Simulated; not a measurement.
# Pt(111) / 4.5 Å vacuum / Ru(0001): current against voltage

How does Pt(111) / 4.5 Å vacuum / Ru(0001) conduct as the bias rises, and where does the voltage fall?

Method: plane-wave DFT, PBE, PAW files; density and current solved under bias between two reservoirs (Landauer), atoms on ideal sites.

### 1. The structure

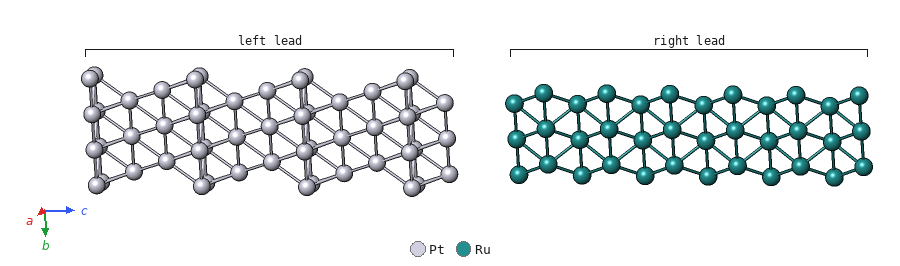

Start, viewed from the side, with the c axis across the page; platinum light grey, ruthenium teal. 1×3×1 cells are drawn. Some periodic images of atoms are drawn too.

The cell holds 23 atoms: 11 Pt and 12 Ru. Its edges and angles: a = 2.773 Å, b = 2.773 Å, c = 63.563 Å, α = 90.0°, β = 90.0°, γ = 120.0°. It derives from Pt and Ru. Regions: left lead, 11 atoms (11 Pt); right lead, 12 atoms (12 Ru). Vacuum lies along c.

### 2. Current against voltage

The density is solved on a 8×8 mesh with one point along the slab's normal, since vacuum closes the cell; the transmission takes a finer 18×18 mesh, because tunnelling weighs small parts of the zone. The current is taken at 300 K, and the energy step of 0.036 eV resolves that Fermi function; the density is filled with the wider smearing of 0.1 eV, which the coarser mesh needs. The outer part of each lead acts as a reservoir. Both signs of the bias are run because the two electrodes differ.

File input.yaml:

```yaml
crystal:
  lattice:
    - [2.7731313745, 0.0, 0.0]
    - [-1.3865656872, 2.4016022183, 0.0]
    - [0.0, 0.0, 63.5632506598]
  atoms:
    - { symbol: Pt, position: [0.0, 0.0, 0.1101265264] }
    - { symbol: Pt, position: [0.3333333333, 0.6666666667, 0.1457485605] }
    - { symbol: Pt, position: [0.6666666667, 0.3333333333, 0.1813705947] }
    - { symbol: Pt, position: [0.0, 0.0, 0.2169926288] }
    - { symbol: Pt, position: [0.3333333333, 0.6666666667, 0.252614663] }
    - { symbol: Pt, position: [0.6666666667, 0.3333333333, 0.2882366971] }
    - { symbol: Pt, position: [0.0, 0.0, 0.3238587313] }
    - { symbol: Pt, position: [0.3333333333, 0.6666666667, 0.3594807654] }
    - { symbol: Pt, position: [0.6666666667, 0.3333333333, 0.3951027996] }
    - { symbol: Pt, position: [0.0, 0.0, 0.4307248337] }
    - { symbol: Pt, position: [0.3333333333, 0.6666666667, 0.4663468679] }
    - { symbol: Ru, position: [0.3333333333, 0.6666666667, 0.537142492] }
    - { symbol: Ru, position: [0.6666666667, 0.3333333333, 0.5692089448] }
    - { symbol: Ru, position: [0.3333333333, 0.6666666667, 0.6012753977] }
    - { symbol: Ru, position: [0.6666666667, 0.3333333333, 0.6333418506] }
    - { symbol: Ru, position: [0.3333333333, 0.6666666667, 0.6654083035] }
    - { symbol: Ru, position: [0.6666666667, 0.3333333333, 0.6974747564] }
    - { symbol: Ru, position: [0.3333333333, 0.6666666667, 0.7295412092] }
    - { symbol: Ru, position: [0.6666666667, 0.3333333333, 0.7616076621] }
    - { symbol: Ru, position: [0.3333333333, 0.6666666667, 0.793674115] }
    - { symbol: Ru, position: [0.6666666667, 0.3333333333, 0.8257405679] }
    - { symbol: Ru, position: [0.3333333333, 0.6666666667, 0.8578070208] }
    - { symbol: Ru, position: [0.6666666667, 0.3333333333, 0.8898734736] }
kpoints:
  mp_grid: { grid: [8, 8, 1] }
hamiltonian:
  xc: pbe
scf:
  occupations: { method: fermi_dirac, width: 0.1 }
  max_iter: 80
output:
  current_voltage:
    leads: [[4, 5], [16, 18]]
    bias: [0.3, -0.3, 0.6, -0.6]
    kmesh: [18, 18]
    de: 0.036
    electrode_ends: [10, 11]
  write_potential: true
  write_density: true
  volumetric_format: npy
  elf: true
```

Run with:

```
$ dft run input.yaml --threads 4 --pin off --max-ram 15360MiB --backend cpu --events-out ev --progress --plain --runs-dir out
```

Numbers of over 12 decimals in the logs are rounded to 6 here.

Output:

```text
Engine: dft, aarch64-unknown-linux-gnu
Pseudopotentials: kind: paw
Pseudopotential: Pt, paw, valence charge 18, recommended cutoff 420 eV (normal), Pt.paw
Pseudopotential: Ru, paw, valence charge 16, recommended cutoff 420 eV (normal), Ru.paw
Functional definition: PBE
  parameter kappa = 0.804
  parameter beta = 0.066725
  exchange = pbe_x(kappa = kappa, mu = beta*pi^2/3)
  correlation = pbe_c(beta = beta)
Crystal: 23 atoms, lattice volume = 423.329 Å³
Basis set: ecut = 420 eV, 8313 PW (Γ)
Bands: 234, of which v1, the nominal top of the filled ones, is band 195 counted from 1 (194 counted from 0)
Symmetry: 6 space group operations
Space group: P3m1 (ITA 156), of the structure as read, at distance tolerance 7.5e-5 Å
k-points: 10 of 64 (time reversal used)
Non-local potential: Pt, projectors of the file, l = 0: 3, l = 1: 2, l = 2: 2, l = 3: 1
Non-local potential: Ru, projectors of the file, l = 0: 3, l = 1: 2, l = 2: 2, l = 3: 1
PAW form: soft (Blöchl's): semilocal exchange-correlation on the pseudo side does not see the compensation charge
PAW one-centre angular grid: Pt, 590 points (default); XC on 64 Gauss nodes
PAW one-centre angular grid: Ru, 590 points (default); XC on 64 Gauss nodes
Initial density: superposition of atomic densities (neutral atoms: chi_scale 0, normalization atom), corrected by the library's trained network
Initial wavefunctions: pseudopotential atomic-orbital guess
Functional: x = pbe(κ = 0.804, μ = 0.219515), c = pbe(β = 0.066725)
SCF iter   1: F=—  HF=-208294.709118 eV  |F-HF|=—  |Δ(HF+E_count)|=         —  Δρ=3.33e-2  dr2=1.17e3  ethr=1.77e-3  ⟨swp⟩=6.7  Hψ=8351  notcnv=0  defer=28
preconditioner: auto → LDOS  [metal: Δε(μ)=0.005 eV  Ē_g=6.175 eV  σ=0.100 eV  W_gap=0.01  n_scr=132 (ndim 8)  ℏωp=25.9 eV  f_vac=0.196  D(μ)=27.49/eV (n_scr^D=338)  β→1.0]
SCF iter   2: F=—  HF=-208293.765795 eV  |F-HF|=—  |Δ(HF+E_count)|=   9.43e-1  Δρ=1.41e-2  dr2=5.49e1  ethr=1.77e-3  ⟨swp⟩=2.0  Hψ=2728  notcnv=0  defer=48
SCF iter   3: F=—  HF=-208293.675413 eV  |F-HF|=—  |Δ(HF+E_count)|=   9.04e-2  Δρ=1.78e-3  dr2=3.37e-2  ethr=1.77e-3  ⟨swp⟩=1.6  Hψ=2307  notcnv=0  defer=48
SCF iter   4: F=—  HF=-208293.674673 eV  |F-HF|=—  |Δ(HF+E_count)|=   7.40e-4  Δρ=6.88e-4  dr2=2.32e-2  ethr=8.64e-6  ⟨swp⟩=2.4  Hψ=3973  notcnv=0  defer=65
SCF iter   5: F=—  HF=-208293.674254 eV  |F-HF|=—  |Δ(HF+E_count)|=   4.19e-4  Δρ=2.78e-4  dr2=1.54e-3  ethr=5.95e-6  ⟨swp⟩=2.0  Hψ=2959  notcnv=0  defer=65
SCF iter   6: F=—  HF=-208293.674174 eV  |F-HF|=—  |Δ(HF+E_count)|=   7.97e-5  Δρ=1.07e-4  dr2=2.30e-4  ethr=3.95e-7  ⟨swp⟩=2.4  Hψ=3438  notcnv=0  defer=65
SCF iter   7: F=—  HF=-208293.674169 eV  |F-HF|=—  |Δ(HF+E_count)|=   5.08e-6  Δρ=4.93e-5  dr2=5.20e-5  ethr=5.89e-8  ⟨swp⟩=1.8  Hψ=2994  notcnv=0  defer=65
SCF iter   8: F=—  HF=-208293.675468 eV  |F-HF|=—  |Δ(HF+E_count)|=   1.30e-3  Δρ=1.71e-5  dr2=4.69e-6  ethr=1.33e-8  ⟨swp⟩=2.2  Hψ=3260  notcnv=0  defer=51
SCF iter   9: F=—  HF=-208293.675469 eV  |F-HF|=—  |Δ(HF+E_count)|=   1.28e-7  Δρ=8.26e-6  dr2=1.34e-6  ethr=1.20e-9  ⟨swp⟩=2.2  Hψ=3528  notcnv=0  defer=51
SCF iter  10: F=—  HF=-208293.675469 eV  |F-HF|=—  |Δ(HF+E_count)|=   2.24e-8  Δρ=3.99e-6  dr2=3.13e-7  ethr=3.45e-10  ⟨swp⟩=2.0  Hψ=3273  notcnv=0  defer=51
SCF iter  11: F=-208293.675468 eV  HF=-208293.675469 eV  |F-HF|=6.19e-8  |Δ(HF+E_count)|=   6.37e-9  Δρ=2.08e-6  dr2=6.61e-8  ethr=2.56e-11  ⟨swp⟩=10.5  Hψ=6257  notcnv=0
SCF 1 converged in 11 iterations: F = -208293.675468 eV  dr2 = 6.61e-8
  greatest PAW one-centre occupation: 1.000 electrons in one spin orbital (limit 2), on the Pt atom at site 8 (counted from 0), in its partial waves of l = 0
bias +0 V, iteration  1: dr2 1.59e-1 eV, mean Fermi level 17.0527 eV
bias +0 V, iteration  2: dr2 2.99e-2 eV, mean Fermi level 17.0531 eV
bias +0 V, iteration  3: dr2 3.17e-3 eV, mean Fermi level 17.0533 eV
bias +0 V, iteration  4: dr2 3.04e-4 eV, mean Fermi level 17.0546 eV
bias +0 V, iteration  5: dr2 5.12e-5 eV, mean Fermi level 17.0551 eV
bias +0 V, iteration  6: dr2 1.52e-5 eV, mean Fermi level 17.0551 eV
bias +0 V, iteration  7: dr2 3.38e-6 eV, mean Fermi level 17.0552 eV
bias +0 V, iteration  8: dr2 6.52e-7 eV, mean Fermi level 17.0552 eV
bias +0 V, iteration  9: dr2 4.39e-8 eV, mean Fermi level 17.0552 eV
bias +0.3 V, iteration  1: dr2 3.75e2 eV, mean Fermi level 17.0096 eV
bias +0.3 V, iteration  2: dr2 3.74e1 eV, mean Fermi level 17.0344 eV
bias +0.3 V, iteration  3: dr2 3.98e-1 eV, mean Fermi level 17.0483 eV
bias +0.3 V, iteration  4: dr2 9.24e-3 eV, mean Fermi level 17.0487 eV
bias +0.3 V, iteration  5: dr2 4.46e-4 eV, mean Fermi level 17.0488 eV
bias +0.3 V, iteration  6: dr2 7.06e-4 eV, mean Fermi level 17.0476 eV
bias +0.3 V, iteration  7: dr2 1.08e-5 eV, mean Fermi level 17.0482 eV
bias +0.3 V, iteration  8: dr2 1.69e-6 eV, mean Fermi level 17.0483 eV
bias +0.3 V, iteration  9: dr2 5.31e-7 eV, mean Fermi level 17.0483 eV
bias +0.3 V, iteration 10: dr2 1.40e-7 eV, mean Fermi level 17.0483 eV
bias +0.3 V, iteration 11: dr2 1.80e-8 eV, mean Fermi level 17.0483 eV
bias -0.3 V, iteration  1: dr2 6.24e-1 eV, mean Fermi level 17.0631 eV
bias -0.3 V, iteration  2: dr2 9.52e-2 eV, mean Fermi level 17.0605 eV
bias -0.3 V, iteration  3: dr2 4.08e-3 eV, mean Fermi level 17.0616 eV
bias -0.3 V, iteration  4: dr2 1.39e-3 eV, mean Fermi level 17.0618 eV
[...]
bias -0.6 V, iteration  5: dr2 8.57e-5 eV, mean Fermi level 17.0723 eV
bias -0.6 V, iteration  6: dr2 2.24e-4 eV, mean Fermi level 17.0718 eV
bias -0.6 V, iteration  7: dr2 4.26e-5 eV, mean Fermi level 17.0712 eV
bias -0.6 V, iteration  8: dr2 5.83e-6 eV, mean Fermi level 17.0716 eV
bias -0.6 V, iteration  9: dr2 1.78e-6 eV, mean Fermi level 17.0717 eV
bias -0.6 V, iteration 10: dr2 1.04e-6 eV, mean Fermi level 17.0717 eV
bias -0.6 V, iteration 11: dr2 3.42e-7 eV, mean Fermi level 17.0717 eV
bias -0.6 V, iteration 12: dr2 2.93e-8 eV, mean Fermi level 17.0717 eV
transmission: 152 of 1517 steps passed
transmission: 304 of 1517 steps passed
[...]
transmission: 1517 of 1517 steps passed
WARN: The output density's exchange-correlation potential varies sharply where the density is thin. Do not read a vacuum level from v_tot or v_xc, or from such a field of the output density. On a cell that repeats whose density bears no net charge and no dipole along the vacuum's axis use v_es (v_loc + v_h of the components); under efield.dipole_correction with no amplitude use v_es + v_field, which holds any externa [...]
SCF converged after 11 iterations
Free energy (F): -208293.675468 eV
Harris-Foulkes:  -208293.675469 eV  (|F-HF|=6.19e-8)
Internal energy: -208292.652268 eV  (E = F + TS)
E sigma→0 (E₀):  -208293.163868 eV
Entropy (-TS):   -1.023201 eV (-44.487 meV/atom)
Fermi energy:    17.048314 eV
--- Per-component energies (eV) ---
  E_band       = -4515.777033
  E_kinetic    = 13186.939086
  E_local      = -676435.214775  (includes V_loc(G=0)·N_el)
  E_nonlocal   = 6317.797390
  E_hartree    = 332225.024499
  E_xc         = -5165.042448
  E_vxc        = -6200.284212  (∫ρ·V_xc dr)
  E_paw        = -145523.922076  (= ΣΔE_a)
  E_vpaw       = -5835.039486  (= ΣTr[D̂ρ^β])
  E_aug_tail   = 0.000143  (compensation charges beyond the density's cutoff)
  E_ewald      = 267101.765913
  E_smearing   = -1.023201  (= −TS)
  E_closure    = -0.000000  (closes the sum)
  Σ components = -208293.675468   (vs F -208293.675468, Δ=0.00e0)
--- Band table (eV; the first three rows and the last of 10) ---
  k-point 0: bands = [... 191 lower, 15.7037, 15.8255, 15.8255, 15.9423, 16.1311, 16.1311, 16.1361, 16.1361, ... 35 higher]
  k-point 1: bands = [... 191 lower, 15.7079, 15.7719, 15.8894, 15.9016, 15.9390, 16.0179, 16.1177, 16.1718, ... 35 higher]
  k-point 2: bands = [... 191 lower, 16.0804, 16.0958, 16.1013, 16.2584, 16.3133, 16.4878, 16.5255, 16.5415, ... 35 higher]
  k-point 9: bands = [... 191 lower, 17.1021, 17.6553, 17.7034, 17.7974, 18.0535, 18.0610, 18.0943, 18.1360, ... 35 higher]
--- Current–voltage curve ---
  leads      : [4, 5] from 7.00 to 29.64 and [16, 18] from 34.14 to 56.56 Å, reservoirs outside 21.41 and 42.30
  electrodes : end at 29.64 and 34.14 Å
  density    : 248 bands, filled at a thermal energy of 1.000e-1 eV; current at 300 K
  bias (V)   current (A)   every other point   every other energy   edges, levels   drop (V)   electrons moved   misfit (meV)   iterations
        +0      0.0000e0            0.0000e0             0.0000e0        0.0000e0     +0.000            0.00e0           70.0   9
      +0.3     3.7802e-6           3.7751e-6            3.7704e-6       5.5069e-9     +0.266           2.41e-3           38.6   11
      -0.3    -3.5757e-6          -4.6220e-6           -3.5796e-6       2.8431e-9     -0.270          -2.88e-3           88.8   9
      +0.6     7.9215e-6           7.5765e-6            7.9606e-6       8.6424e-8     +0.538           6.26e-3           44.9   11
      -0.6    -6.4001e-6          -6.9632e-6           -6.3971e-6       3.0171e-8     -0.539          -5.32e-3          112.6   12
  At 0 V the conductance is 1.1499e-5 S, 1.7266e14 S/m².
```

It took 12 min on 4 threads of Arm Neoverse V2, shared host; peak memory 3 GiB; 36 min of CPU time.

The column dr2 measures how far the density is from self-consistency, as an energy; F and HF (Harris–Foulkes) agree once it is small.

Numbers from this step:

* free energy: -208293.6755 eV
* energy at zero smearing: -208293.1639 eV
* Fermi energy: 17.05 eV
* conductance at 0 V: 1.73e14 S/m²
* conductance at 0 V per cell: 0.1484 G₀
* current at 0.3 V: 3.78e-6 A
* voltage drop at 0.3 V: 0.2655 V
* current at -0.3 V: -3.58e-6 A
* voltage drop at -0.3 V: -0.2696 V
* current at 0.6 V: 7.92e-6 A
* voltage drop at 0.6 V: 0.5383 V
* current at -0.6 V: -6.40e-6 A
* voltage drop at -0.6 V: -0.5390 V
* cell area: 6.660 Å²
* I/V at the lowest positive bias, per cell: 0.1626 G₀

Cell area 6.660 Å². Current through one cell, I against bias:

```tsv
bias (V)	current through one cell, I (μA)
-0.600	-6.40
-0.300	-3.58
0.000	0
0.300	3.78
0.600	7.92
```

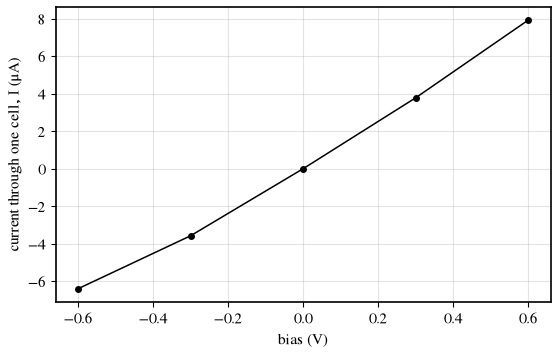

Current through one cell, I, plotted against bias.

Curves for up to five of the biases; the window between the two Fermi levels is ±V/2. Table of transmission per spin, zone mean by energy, zero at the mean Fermi level; read off at these points:

```tsv
energy (eV)	0 V	0.3 V	-0.3 V	0.6 V	-0.6 V
-0.50	-	-	-	0.158	0.0908
-0.40	-	0.164	0.0925	0.140	0.0835
-0.32	-	0.159	0.122	0.185	0.0871
-0.30	-	0.159	0.133	0.177	0.0836
-0.20	0.164	0.191	0.149	0.159	0.120
-0.18	0.162	0.196	0.158	0.155	0.138
-0.10	0.177	0.160	0.151	0.167	0.146
-0.04	0.160	0.161	0.175	0.181	0.158
0.00	0.140	0.151	0.169	0.163	0.159
0.10	0.157	0.155	0.143	0.181	0.153
0.20	0.141	0.154	0.141	0.154	0.142
0.25	0.131	0.175	0.154	0.170	0.134
0.29	-	0.140	0.135	0.209	0.132
0.30	-	0.137	0.133	0.206	0.136
0.40	-	0.187	0.128	0.182	0.130
0.50	-	-	-	0.121	0.122
```

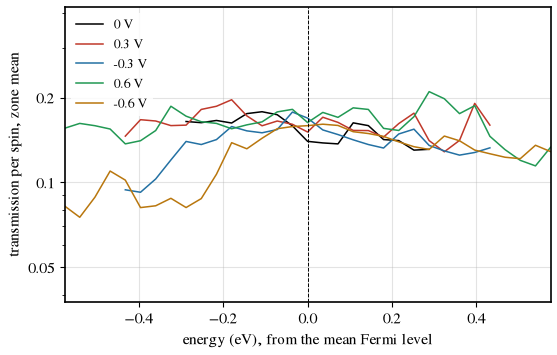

Transmission per spin, zone mean, plotted against energy.

Open channels of the leads at 0 V, zone mean against energy, zero at the Fermi level:

```tsv
energy (eV)	channels left	channels right
-0.288	1.84	1.52
-0.252	1.97	1.52
-0.216	2.06	1.45
-0.180	2.08	1.45
-0.144	2.04	1.43
-0.108	1.93	1.54
-0.072	1.90	1.58
-0.036	1.95	1.54
0.000	1.86	1.51
0.036	1.79	1.51
0.072	1.72	1.43
0.108	1.60	1.45
0.144	1.44	1.49
0.180	1.23	1.47
0.216	1.16	1.40
0.252	1.21	1.40
0.288	1.05	1.47
```

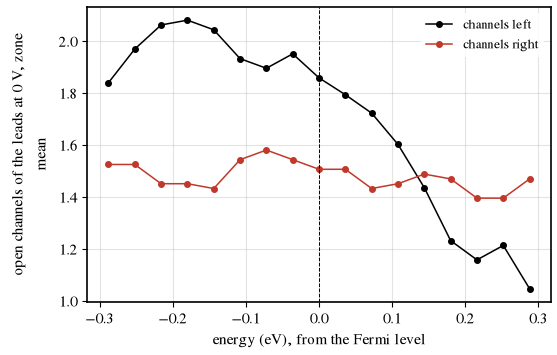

Open channels of the leads at 0 V, zone mean, plotted against energy.

The Hartree potential energy less that at 0 V, planar mean by z:

```tsv
z (Å)	0.3 V (eV)	-0.3 V (eV)	0.6 V (eV)	-0.6 V (eV)
5	0.127	-0.130	0.258	-0.256
10	0.142	-0.142	0.288	-0.282
15	0.137	-0.138	0.278	-0.274
20	0.134	-0.137	0.270	-0.273
25	0.137	-0.140	0.280	-0.281
30	0.133	-0.129	0.270	-0.268
35	-0.0965	0.111	-0.211	0.216
40	-0.128	0.129	-0.260	0.257
45	-0.141	0.142	-0.280	0.289
50	-0.153	0.153	-0.303	0.310
55	-0.157	0.157	-0.311	0.318
60	-0.114	0.109	-0.224	0.220
```

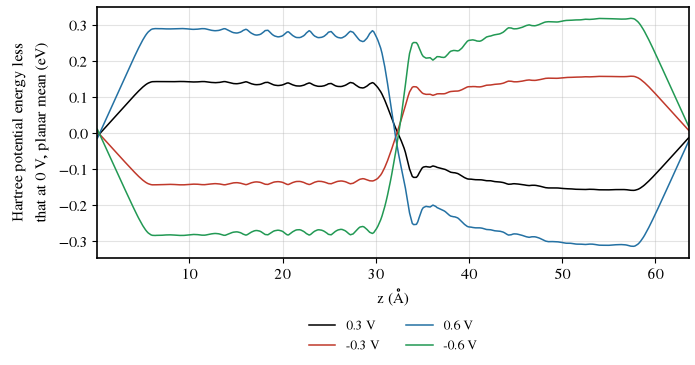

Hartree potential energy less that at 0 V, planar mean against z.

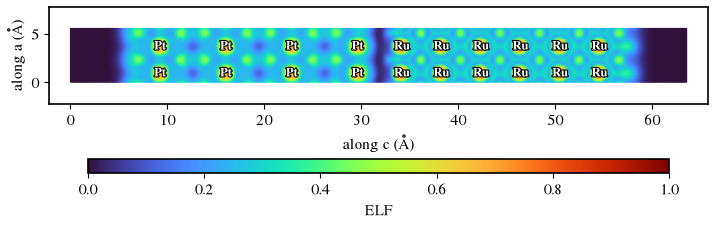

ELF in the ca plane at fractional y = 0.667, with atoms of Pt and Ru within 0.2 Å of it. It is the smooth field of the valence electrons, not physical close to the nuclei.

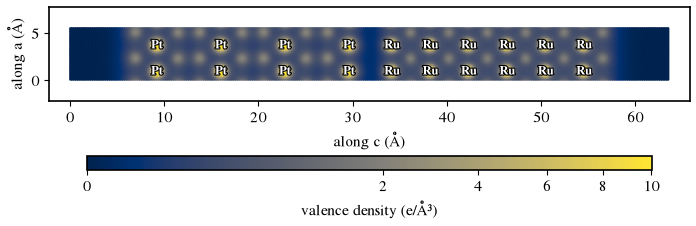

Valence density in the ca plane at fractional y = 0.667, with atoms of Pt and Ru within 0.2 Å of it. It is the smooth field of the valence electrons, not physical close to the nuclei. The colour scale is stretched toward low values.

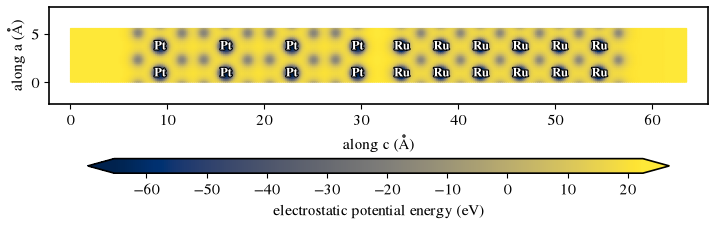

Electrostatic potential energy in the ca plane at fractional y = 0.667, with atoms of Pt and Ru within 0.2 Å of it. With pseudopotentials it is smooth inside the atoms' cores, unlike the true potential.

The biased cycles converged, and the potential of a lead differs from one period to the next by at most 113 meV, more than the few hundredths of an eV wanted.

By hand: at 0.6 V the transmission averages 0.171 per spin between −V/2 and V/2, so I ≈ G0 T V = 7.748×10⁻⁵ S × 0.171 × 0.6 V = 7.9e-6 A, against 7.9e-6 A from the program's sum.

### 3. Slope of the curve

This step: plane-wave DFT, PBE, PAW files; density and current solved under bias between two reservoirs (Landauer), differences of the sweep.

dI/dV by differences against bias:

```tsv
bias (V)	dI/dV by differences (G0 a cell)
-0.450	0.122
-0.150	0.154
0.150	0.163
0.450	0.178
```

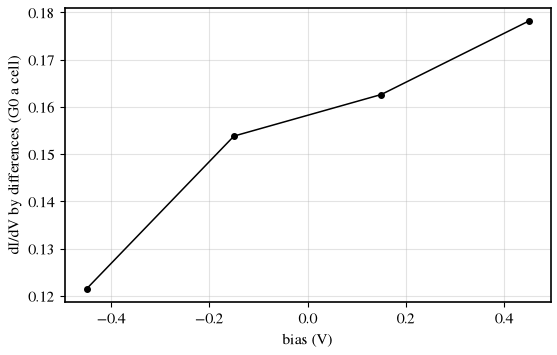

dI/dV by differences, plotted against bias.

Rectification, by row:

```tsv
|V| (V)	I(+V) / |I(-V)|
0.3	1.057
0.6	1.238
```

### 4. Outcome

* conductance at 0 V: 1.7e14 S/m²
* current density at -0.6 V: -9.61e13 A/m²
* current density at -0.3 V: -5.37e13 A/m²
* current density at 0.3 V: 5.68e13 A/m²
* current density at 0.6 V: 1.19e14 A/m²
* voltage drop at 0.6 V: 0.538 V

**Reading.** The junction passes 1.2e14 A/m² at 0.6 V and has a conductance of 1.7e14 S/m² at 0 V. With 0.15 G0 per surface cell the junction lies between tunnelling and contact. 89.7 % of the bias falls between the cuts in the two leads at 0.6 V, the rest at the reservoirs. From 0.3 to 0.6 V in size, I/V changes by a factor of 1.0 on the positive branch (near linear) and 0.89 on the negative one (near linear). At ±0.6 V the current is 1.2 times larger when the lower lead has the higher Fermi level, and the half mesh gives the same sense (1.1). The leads' potential fails to repeat by up to 113 meV, more than the few hundredths of an eV wanted. On every other k-point the current differs by up to 29 % (at -0.3 V), so the mesh isn't converged. Spin-orbit coupling is left out, which matters for Pt. Ru(0001) is stretched by 2.5 % in plane to fit Pt(111), at its own atomic volume.

[Logs are printed without paths, hosts, clocks, repeated set-up lines and the standing remarks that a program may print on its own settings, such as how far it seeks lower states.]

[Hosts, paths, dates, database ids (printed as entryN), source tags and the programs' standing remarks are cut or masked in the printed files.]
